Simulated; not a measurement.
Run report: PrIn3, single-point calculation (part 1 of 4)

- system: PrIn3 (Pm-3m, 4 atoms in the cell)
- method: DFT PBE+U by linear response, scalar-relativistic, plane waves, PAW

The run did not end well. It belongs to a series of runs on one base structure; here: U by linear-response. Figures and captions count atoms from 1; the log counts them from 0 in places.

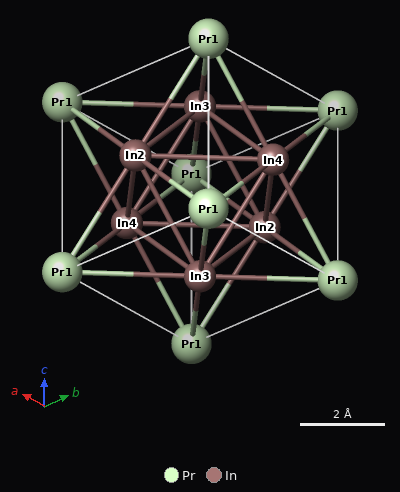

The structure (ball-and-stick view of the cell of the calculation, seen at an oblique angle; atoms are numbered from 1 in the order of the input). Near neighbours in the crystal (not all of them lie inside the picture): Pr has 12 In at 3.30 Å; In has 8 In at 3.30 Å and 4 Pr at 3.30 Å.

The input
```yaml
crystal:
  lattice:
    - [4.6706974245, 0.0, 0.0]
    - [0.0, 4.6706974245, 0.0]
    - [0.0, 0.0, 4.6706974245]
  atoms:
    - { symbol: Pr, position: [0.0, 0.0, 0.0], spin: 2.0 }
    - { symbol: In, position: [0.0, 0.5, 0.5] }
    - { symbol: In, position: [0.5, 0.5, 0.0] }
    - { symbol: In, position: [0.5, 0.0, 0.5] }
basis:
  ecutwfc: 420
  ecutrho_ratio: 4
kpoints:
  mp_grid: { grid: [6, 6, 6] }
hamiltonian:
  xc: pbe
  hubbard:
    sites: [{ species: Pr, l: f, u_eff: linear-response }]
    lr: { qmesh: [2, 2, 2] }
scf:
  occupations: { method: gaussian, width: 0.05 }
output:
  forces: true
  stress: true
  eigenvalues: true
  populations: true
  hubbard: { sites: [{ species: Pr, l: f }] }
  dos: { projected: true, de: 0.02 }
  write_density: true
  write_potential: true
  elf: true
  volumetric_format: npy
magnetization:
  spin_polarized: true
```

Command:
```bash
dft run input.yaml --threads 4 --pin off --max-ram 6144MiB --backend cpu --events-out ev --progress --plain --runs-dir out
```

Output
```
Warning: output.stress: scf.convergence.dr2_threshold = 1e-7 eV (the SCF's general default) is looser than the 4e-10 eV advised for a printed stress (1e-10 eV for each atom of the cell: 4). What an SCF threshold leaves in a stress goes as its square root, and in the free energy as the threshold itself, and one threshold admits the most on a small cell: of the crystals measured, under no hybrid functional and no lock of the moments, on runs that ended without the residual-converged pass, on stresses that held no estimate of that error, the worst erred by over 100 MPa in a component at 1e-7 eV an atom and by under 5 at 1e-10. Set scf.convergence.dr2_threshold to 4e-10 eV or tighter. The threshold is an SCF's pass mark: one that does not reach it within its budget of iterations ends unconverged, or closes short of it on a stop that the run arms, and scf.convergence.dr2_threshold's page says what that costs each kind of run
Pr: projections on atomic orbitals take those of the free atom [Kr 4d10] 4f3 5s2 5p6 5d0 6s2, of charge +0.00 (hamiltonian.pseudopotentials.projection_atoms); the dataset's partial waves leave at most 1.4e-3 of an orbital's norm unspanned inside its sphere
In: projections on atomic orbitals take those of the free atom [Kr] 4d10 5s2 5p1, of charge +0.00 (hamiltonian.pseudopotentials.projection_atoms); the dataset's partial waves leave at most 3.8e-6 of an orbital's norm unspanned inside its sphere
Engine: dft, x86_64-unknown-linux-gnu
Pseudopotentials: kind: paw
Pseudopotential: Pr, paw, valence charge 13, recommended cutoff 420 eV (normal), Pr.paw
Pseudopotential: In, paw, valence charge 13, recommended cutoff 420 eV (normal), In.paw
Functional definition: PBE
  parameter kappa = 0.804
  parameter beta = 0.06672455060314922
  exchange = pbe_x(kappa = kappa, mu = beta*pi^2/3)
  correlation = pbe_c(beta = beta)
davidson cushion auto → off  (block headroom 6 ≥ Hubbard manifold empty extent 6; pin scf.eigensolver.cushion to override)
LR-U cycle 1: input U_eff = [0.000] eV
Crystal: 4 atoms, lattice volume = 101.893 Å³
Basis set: ecut = 420 eV, 1935 PW (Γ), exchange–correlation on 64×64×64 points (8 copies of the dense FFT grid, shifted against one another)
Bands: 33, of which v1, the nominal top of the filled ones, is band 26 counted from 1 (25 counted from 0)
Symmetry: 48 space group operations
Space group: Pm-3m (ITA 221), of the structure as read, at distance tolerance 4.7e-5 Å
Magnetic group: BNS 221.92 (UNI 1594), of the structure as read, at distance tolerance 4.7e-5 Å
k-points: 20 of 216
Non-local potential: Pr, projectors of the file, l = 0: 3, l = 1: 2, l = 2: 2, l = 3: 3
Non-local potential: In, projectors of the file, l = 0: 2, l = 1: 2, l = 2: 2, l = 3: 2
PAW form: soft (Blöchl's): semilocal exchange-correlation on the pseudo side does not see the compensation charge
PAW one-centre angular grid: Pr, 590 points (default); XC on 64 Gauss nodes
PAW one-centre angular grid: In, 590 points (default); XC on 64 Gauss nodes
Initial density: superposition of atomic densities (chi_scale 0.1, normalization cell, long waves kept (reshape's long-wave potential 0.00 eV rms))
Starting moments: Σ|m| = 2 μB on 1 of 4 sites
Initial wavefunctions: pseudopotential atomic-orbital guess
Functional: x = pbe(κ = 0.804, μ = 0.2195149727645171), c = pbe(β = 0.06672455060314922)
SCF iter   1: F=—  HF=-23734.218674 eV  |F-HF|=—  |Δ(HF+E_count)|=         —  Δρ=3.83e-1 (↑3.83e-1 ↓6.17e-2)  dr2=1.56e2  dr2_m=4.43e1  M=6.564 μB ∫|m|=6.601 μB  β_m=1.00  ethr=1.00e-1  ⟨swp⟩=3.0  Hψ=3353  notcnv=0
preconditioner: auto → Kerker (q_TF=auto, 2.439 Å⁻¹)  [metal: Δε(μ)=0.012 eV  Ē_g=9.907 eV  σ=0.050 eV  W_gap=0.14  n_scr=26 (ndim 8)  ℏωp=26.0 eV  f_vac=0.000  D(μ)=3.87/eV (n_scr^D=26)]
spin=Collinear: Kerker preconditioning applied to the charge; magnetization (m = ρ↑ − ρ↓) channel mixes plain (no charge-response kernel on spin).
SCF iter   2: F=—  HF=-23744.744501 eV  |F-HF|=—  |Δ(HF+E_count)|=    1.05e1  Δρ=2.43e-1 (↑2.43e-1 ↓3.49e-2)  dr2=6.22e1  dr2_m=1.47e1  M=0.271 μB ∫|m|=0.326 μB  β_m=0.30  ethr=1.00e-1  ⟨swp⟩=6.5  Hψ=3941  notcnv=0  defer=108
preconditioner: auto → Resta (q_TF=auto, 2.439 Å⁻¹)  ε∞=4.0  [insulator: Δε(μ)=0.070 eV  Ē_g=15.131 eV  σ=0.050 eV  W_gap=0.61  n_scr=26 (ndim 8)  ℏωp=26.0 eV  f_vac=0.000  D(μ)=2.01/eV (n_scr^D=6)  ε∞_Penn≈4.0]
spin=Collinear: Resta preconditioning applied to the charge; magnetization (m = ρ↑ − ρ↓) channel mixes plain (no charge-response kernel on spin).
SCF iter   3: F=—  HF=-23734.831541 eV  |F-HF|=—  |Δ(HF+E_count)|=    9.91e0  Δρ=1.82e-1 (↑1.82e-1 ↓3.38e-2)  dr2=4.34e1  dr2_m=6.65e0  M=0.312 μB ∫|m|=0.334 μB  β_m=0.30  ethr=1.00e-1  ⟨swp⟩=3.9  Hψ=2941  notcnv=0  defer=131
SCF iter   4: F=—  HF=-23776.528369 eV  |F-HF|=—  |Δ(HF+E_count)|=    4.17e1  Δρ=4.73e-1 (↑4.73e-1 ↓4.58e-1)  dr2=1.06e3  dr2_m=6.51e-1  M=1.316 μB ∫|m|=1.338 μB  β_m=0.30  ethr=8.35e-2  ⟨swp⟩=5.2  Hψ=3984  notcnv=0
SCF iter   5: F=—  HF=-23739.827352 eV  |F-HF|=—  |Δ(HF+E_count)|=    3.67e1  Δρ=1.29e-1 (↑1.29e-1 ↓7.33e-2)  dr2=4.94e1  dr2_m=1.04e0  M=0.109 μB ∫|m|=0.147 μB  β_m=0.30  ethr=8.35e-2  ⟨swp⟩=7.2  Hψ=4103  notcnv=0  defer=42
SCF iter   6: F=—  HF=-23737.495208 eV  |F-HF|=—  |Δ(HF+E_count)|=    2.33e0  Δρ=1.16e-1 (↑1.16e-1 ↓7.73e-2)  dr2=4.54e1  dr2_m=5.07e-1  M=0.137 μB ∫|m|=0.155 μB  β_m=0.30  ethr=8.35e-2  ⟨swp⟩=2.5  Hψ=2679  notcnv=0
SCF iter   7: F=—  HF=-23735.790957 eV  |F-HF|=—  |Δ(HF+E_count)|=    1.70e0  Δρ=1.06e-1 (↑1.06e-1 ↓7.92e-2)  dr2=4.20e1  dr2_m=2.48e-1  M=0.141 μB ∫|m|=0.149 μB  β_m=0.30  ethr=8.35e-2  ⟨swp⟩=2.2  Hψ=2118  notcnv=0  defer=1
SCF iter   8: F=—  HF=-23735.232668 eV  |F-HF|=—  |Δ(HF+E_count)|=   5.58e-1  Δρ=1.01e-1 (↑1.01e-1 ↓8.19e-2)  dr2=4.10e1  dr2_m=1.23e-1  M=0.127 μB ∫|m|=0.132 μB  β_m=0.30  ethr=8.07e-2  ⟨swp⟩=2.0  Hψ=2082  notcnv=0
Mixer restart at iter 8: flushing history
spin-set hold released at iteration 8 (site moments contracting): the magnetisation degrees of freedom join the quasi-Newton model from the next iteration; the mixer history was flushed
SCF iter   9: F=—  HF=-23740.661347 eV  |F-HF|=—  |Δ(HF+E_count)|=    5.43e0  Δρ=4.53e-1 (↑4.53e-1 ↓6.39e-2)  dr2=3.27e2  dr2_m=3.67e1  M=5.271 μB ∫|m|=5.278 μB  β_m=0.14  ethr=7.88e-2  ⟨swp⟩=5.4  Hψ=3891  notcnv=0  recentre
SCF iter  10: F=—  HF=-23731.702017 eV  |F-HF|=—  |Δ(HF+E_count)|=    8.96e0  Δρ=8.68e-2 (↑8.68e-2 ↓6.47e-2)  dr2=2.47e1  dr2_m=1.50e-1  M=0.159 μB ∫|m|=0.205 μB  β_m=0.06  ethr=7.88e-2  ⟨swp⟩=5.7  Hψ=3154  notcnv=0
SCF iter  11: F=—  HF=-23729.455806 eV  |F-HF|=—  |Δ(HF+E_count)|=    2.25e0  Δρ=4.97e-2 (↑1.69e-2 ↓4.97e-2)  dr2=4.33e0  dr2_m=2.74e-1  M=1.051 μB ∫|m|=1.060 μB  β_m=0.07  ethr=4.75e-2  ⟨swp⟩=3.3  Hψ=2429  notcnv=0
SCF iter  12: F=—  HF=-23732.655728 eV  |F-HF|=—  |Δ(HF+E_count)|=    3.20e0  Δρ=3.86e-1 (↑3.86e-1 ↓4.91e-2)  dr2=1.47e2  dr2_m=4.29e1  M=6.443 μB ∫|m|=6.444 μB  β_m=0.29  ethr=8.32e-3  ⟨swp⟩=5.6  Hψ=3751  notcnv=0  recentre
SCF iter  13: F=—  HF=-23738.303967 eV  |F-HF|=—  |Δ(HF+E_count)|=    5.65e0  Δρ=4.49e-1 (↑4.49e-1 ↓3.45e-2)  dr2=2.69e2  dr2_m=4.33e1  M=5.958 μB ∫|m|=5.967 μB  β_m=0.19  ethr=8.32e-3  ⟨swp⟩=3.2  Hψ=2926  notcnv=0  defer=1
iter 14 solved again at ethr=4.12e-4 eV; its pass at ethr=8.32e-3 eV (dr2=2.14e-1 eV) is discarded
SCF iter  14: F=—  HF=-23729.251047 eV  |F-HF|=—  |Δ(HF+E_count)|=    9.05e0  Δρ=5.43e-2 (↑5.43e-2 ↓4.23e-2)  dr2=1.86e-1  dr2_m=2.17e0  M=1.697 μB ∫|m|=1.702 μB  β_m=0.35  ethr=4.12e-4  ⟨swp⟩=5.0  Hψ=6599  notcnv=0  defer=6
eigensolver tolerance schedule: the retry pair's looser diagonalisation over-reported the residual by 0.15 of it (diagonalisation noise at 0.16 of the residual, at the tolerance the schedule requests for it); recorded, not acted on — ethr = c·dr2/N_el stays at c = 1.0e-1
SCF iter  15: F=—  HF=-23729.960259 eV  |F-HF|=—  |Δ(HF+E_count)|=   7.09e-1  Δρ=1.51e-1 (↑1.51e-1 ↓1.29e-2)  dr2=2.42e1  dr2_m=5.82e0  M=2.239 μB ∫|m|=2.246 μB  β_m=0.45  ethr=3.58e-4  ⟨swp⟩=6.5  Hψ=3872  notcnv=0  defer=2  recentre
SCF iter  16: F=—  HF=-23729.515338 eV  |F-HF|=—  |Δ(HF+E_count)|=   4.45e-1  Δρ=1.08e-1 (↑1.08e-1 ↓3.74e-2)  dr2=6.06e0  dr2_m=4.89e0  M=2.090 μB ∫|m|=2.096 μB  β_m=0.38  ethr=3.58e-4  ⟨swp⟩=5.3  Hψ=3502  notcnv=0
SCF iter  17: F=—  HF=-23729.336829 eV  |F-HF|=—  |Δ(HF+E_count)|=   1.79e-1  Δρ=8.79e-2 (↑8.79e-2 ↓3.65e-2)  dr2=3.23e0  dr2_m=3.59e0  M=1.978 μB ∫|m|=1.993 μB  β_m=0.57  ethr=3.58e-4  ⟨swp⟩=2.3  Hψ=2653  notcnv=0
SCF iter  18: F=—  HF=-23729.484831 eV  |F-HF|=—  |Δ(HF+E_count)|=   1.48e-1  Δρ=8.74e-2 (↑8.74e-2 ↓3.62e-2)  dr2=3.16e0  dr2_m=3.54e0  M=2.130 μB ∫|m|=2.244 μB  β_m=0.79  ethr=3.58e-4  ⟨swp⟩=5.8  Hψ=3166  notcnv=0
SCF iter  19: F=—  HF=-23729.811106 eV  |F-HF|=—  |Δ(HF+E_count)|=   3.26e-1  Δρ=1.43e-1 (↑1.43e-1 ↓3.56e-2)  dr2=1.40e1  dr2_m=7.37e0  M=2.837 μB ∫|m|=3.056 μB  β_m=0.40  ethr=3.58e-4  ⟨swp⟩=4.6  Hψ=2967  notcnv=0  recentre
SCF iter  20: F=—  HF=-23729.546122 eV  |F-HF|=—  |Δ(HF+E_count)|=   2.65e-1  Δρ=1.00e-1 (↑1.00e-1 ↓3.66e-2)  dr2=4.84e0  dr2_m=4.33e0  M=2.427 μB ∫|m|=2.589 μB  β_m=0.30  ethr=3.58e-4  ⟨swp⟩=5.1  Hψ=3179  notcnv=0
SCF iter  21: F=—  HF=-23729.572421 eV  |F-HF|=—  |Δ(HF+E_count)|=   2.63e-2  Δρ=1.04e-1 (↑1.04e-1 ↓2.97e-2)  dr2=6.16e0  dr2_m=4.14e0  M=2.121 μB ∫|m|=2.349 μB  β_m=0.32  ethr=3.58e-4  ⟨swp⟩=4.2  Hψ=3191  notcnv=0  defer=1
SCF iter  22: F=—  HF=-23729.330433 eV  |F-HF|=—  |Δ(HF+E_count)|=   2.42e-1  Δρ=8.46e-2 (↑8.46e-2 ↓2.58e-2)  dr2=3.81e0  dr2_m=2.81e0  M=1.741 μB ∫|m|=1.761 μB  β_m=0.06  ethr=3.58e-4  ⟨swp⟩=5.6  Hψ=3146  notcnv=0  defer=8
SCF iter  23: F=—  HF=-23730.185665 eV  |F-HF|=—  |Δ(HF+E_count)|=   8.55e-1  Δρ=1.46e-1 (↑1.46e-1 ↓1.31e-2)  dr2=2.49e1  dr2_m=4.79e0  M=2.147 μB ∫|m|=2.197 μB  β_m=0.09  ethr=3.58e-4  ⟨swp⟩=5.7  Hψ=3486  notcnv=0  recentre
SCF iter  24: F=—  HF=-23729.973309 eV  |F-HF|=—  |Δ(HF+E_count)|=   2.12e-1  Δρ=1.50e-1 (↑1.50e-1 ↓3.28e-2)  dr2=3.68e1  dr2_m=3.44e0  M=1.732 μB ∫|m|=1.853 μB  β_m=0.16  ethr=3.58e-4  ⟨swp⟩=5.0  Hψ=3019  notcnv=0  defer=1
SCF iter  25: F=—  HF=-23729.177502 eV  |F-HF|=—  |Δ(HF+E_count)|=   7.96e-1  Δρ=9.78e-2 (↑9.78e-2 ↓3.21e-2)  dr2=4.90e0  dr2_m=3.89e0  M=1.638 μB ∫|m|=1.695 μB  β_m=0.02  ethr=3.58e-4  ⟨swp⟩=6.2  Hψ=3671  notcnv=0
SCF iter  26: F=—  HF=-23729.865147 eV  |F-HF|=—  |Δ(HF+E_count)|=   6.88e-1  Δρ=1.34e-1 (↑1.34e-1 ↓1.66e-2)  dr2=1.70e1  dr2_m=5.09e0  M=2.160 μB ∫|m|=2.182 μB  β_m=0.35  ethr=3.58e-4  ⟨swp⟩=6.3  Hψ=3743  notcnv=0
SCF iter  27: F=—  HF=-23730.212371 eV  |F-HF|=—  |Δ(HF+E_count)|=   3.47e-1  Δρ=1.66e-1 (↑1.66e-1 ↓1.58e-2)  dr2=2.88e1  dr2_m=7.29e0  M=2.812 μB ∫|m|=2.928 μB  β_m=0.57  ethr=3.58e-4  ⟨swp⟩=5.1  Hψ=3345  notcnv=0
SCF iter  28: F=—  HF=-23729.207415 eV  |F-HF|=—  |Δ(HF+E_count)|=    1.00e0  Δρ=3.42e-2 (↑3.42e-2 ↓1.86e-2)  dr2=2.65e-1  dr2_m=6.42e-1  M=0.923 μB ∫|m|=0.965 μB  β_m=0.31  ethr=3.58e-4  ⟨swp⟩=6.0  Hψ=3714  notcnv=0
SCF iter  29: F=—  HF=-23729.531410 eV  |F-HF|=—  |Δ(HF+E_count)|=   3.24e-1  Δρ=6.85e-2 (↑6.85e-2 ↓1.49e-2)  dr2=7.51e0  dr2_m=7.77e-1  M=0.897 μB ∫|m|=1.039 μB  β_m=0.43  ethr=3.58e-4  ⟨swp⟩=5.8  Hψ=3232  notcnv=0  recentre
SCF iter  30: F=—  HF=-23729.252041 eV  |F-HF|=—  |Δ(HF+E_count)|=   2.79e-1  Δρ=1.63e-2 (↑1.63e-2 ↓1.05e-2)  dr2=6.71e-1  dr2_m=1.23e-2  M=0.116 μB ∫|m|=0.412 μB  β_m=0.51  ethr=3.58e-4  ⟨swp⟩=5.6  Hψ=3328  notcnv=0
SCF iter  31: F=—  HF=-23729.150016 eV  |F-HF|=—  |Δ(HF+E_count)|=   1.02e-1  Δρ=2.58e-2 (↑2.35e-2 ↓2.58e-2)  dr2=1.14e-2  dr2_m=5.66e-1  M=0.850 μB ∫|m|=0.893 μB  β_m=0.76  ethr=3.58e-4  ⟨swp⟩=3.9  Hψ=2758  notcnv=0
SCF iter  32: F=—  HF=-23729.183323 eV  |F-HF|=—  |Δ(HF+E_count)|=   3.33e-2  Δρ=9.38e-3 (↑9.38e-3 ↓9.09e-3)  dr2=1.54e-2  dr2_m=6.63e-2  M=0.327 μB ∫|m|=0.465 μB  β_m=0.88  ethr=2.20e-5  ⟨swp⟩=5.6  Hψ=3398  notcnv=0
SCF iter  33: F=—  HF=-23729.185343 eV  |F-HF|=—  |Δ(HF+E_count)|=   2.02e-3  Δρ=2.75e-2 (↑2.47e-2 ↓2.75e-2)  dr2=2.78e-2  dr2_m=6.21e-1  M=0.888 μB ∫|m|=0.912 μB  β_m=0.94  ethr=2.20e-5  ⟨swp⟩=5.9  Hψ=3587  notcnv=0  recentre
SCF iter  34: F=—  HF=-23729.161927 eV  |F-HF|=—  |Δ(HF+E_count)|=   2.34e-2  Δρ=2.94e-2 (↑2.42e-2 ↓2.94e-2)  dr2=3.29e-2  dr2_m=6.68e-1  M=0.938 μB ∫|m|=0.946 μB  β_m=0.97  ethr=2.20e-5  ⟨swp⟩=4.1  Hψ=2648  notcnv=0
SCF iter  35: F=—  HF=-23729.185389 eV  |F-HF|=—  |Δ(HF+E_count)|=   2.35e-2  Δρ=2.36e-2 (↑2.36e-2 ↓2.29e-2)  dr2=7.32e-3  dr2_m=4.98e-1  M=0.898 μB ∫|m|=0.909 μB  β_m=0.85  ethr=2.20e-5  ⟨swp⟩=5.0  Hψ=3144  notcnv=0
SCF iter  36: F=—  HF=-23729.171292 eV  |F-HF|=—  |Δ(HF+E_count)|=   1.41e-2  Δρ=2.48e-2 (↑2.09e-2 ↓2.48e-2)  dr2=1.82e-2  dr2_m=4.82e-1  M=0.847 μB ∫|m|=0.854 μB  β_m=0.15  ethr=1.41e-5  ⟨swp⟩=3.3  Hψ=2695  notcnv=0
SCF iter  37: F=—  HF=-23729.159298 eV  |F-HF|=—  |Δ(HF+E_count)|=   1.20e-2  Δρ=2.48e-2 (↑1.59e-2 ↓2.48e-2)  dr2=8.83e-2  dr2_m=3.85e-1  M=0.750 μB ∫|m|=0.760 μB  β_m=0.96  ethr=1.41e-5  ⟨swp⟩=4.8  Hψ=3084  notcnv=0
SCF iter  38: F=—  HF=-23729.154457 eV  |F-HF|=—  |Δ(HF+E_count)|=   4.84e-3  Δρ=2.02e-2 (↑1.19e-2 ↓2.02e-2)  dr2=9.17e-2  dr2_m=2.35e-1  M=0.555 μB ∫|m|=0.640 μB  β_m=0.98  ethr=1.41e-5  ⟨swp⟩=5.6  Hψ=3398  notcnv=0
SCF iter  39: F=—  HF=-23729.174617 eV  |F-HF|=—  |Δ(HF+E_count)|=   2.02e-2  Δρ=3.68e-2 (↑2.33e-2 ↓3.68e-2)  dr2=2.33e-1  dr2_m=8.31e-1  M=1.003 μB ∫|m|=1.021 μB  β_m=0.99  ethr=1.41e-5  ⟨swp⟩=5.1  Hψ=2961  notcnv=0  recentre
SCF iter  40: F=—  HF=-23729.169827 eV  |F-HF|=—  |Δ(HF+E_count)|=   4.79e-3  Δρ=3.39e-2 (↑1.96e-2 ↓3.39e-2)  dr2=2.63e-1  dr2_m=6.62e-1  M=0.905 μB ∫|m|=0.928 μB  β_m=0.92  ethr=1.41e-5  ⟨swp⟩=2.4  Hψ=2571  notcnv=0
SCF iter  41: F=—  HF=-23729.193876 eV  |F-HF|=—  |Δ(HF+E_count)|=   2.40e-2  Δρ=3.86e-2 (↑2.03e-2 ↓3.86e-2)  dr2=4.34e-1  dr2_m=8.01e-1  M=0.989 μB ∫|m|=1.002 μB  β_m=0.41  ethr=1.41e-5  ⟨swp⟩=4.3  Hψ=2779  notcnv=0
SCF iter  42: F=—  HF=-23729.185820 eV  |F-HF|=—  |Δ(HF+E_count)|=   8.06e-3  Δρ=4.05e-2 (↑2.88e-2 ↓4.05e-2)  dr2=1.52e-1  dr2_m=1.11e0  M=1.177 μB ∫|m|=1.183 μB  β_m=0.26  ethr=1.41e-5  ⟨swp⟩=4.8  Hψ=3062  notcnv=0
SCF iter  43: F=—  HF=-23729.166914 eV  |F-HF|=—  |Δ(HF+E_count)|=   1.89e-2  Δρ=2.67e-2 (↑2.17e-2 ↓2.67e-2)  dr2=3.16e-2  dr2_m=5.45e-1  M=0.870 μB ∫|m|=0.871 μB  β_m=0.62  ethr=1.41e-5  ⟨swp⟩=5.8  Hψ=3469  notcnv=0
SCF iter  44: F=—  HF=-23729.168048 eV  |F-HF|=—  |Δ(HF+E_count)|=   1.13e-3  Δρ=2.21e-2 (↑1.69e-2 ↓2.21e-2)  dr2=3.48e-2  dr2_m=3.53e-1  M=0.758 μB ∫|m|=0.759 μB  β_m=0.81  ethr=1.41e-5  ⟨swp⟩=2.8  Hψ=2597  notcnv=0
```

Run time: the run behind this (4 atoms in its input) was stopped at its time limit after 3.6 min of wall time on 4 threads of AMD EPYC 7R13 (Zen 3), with a peak memory of 1.3 GiB. The host was shared with other jobs. The program was a development build.
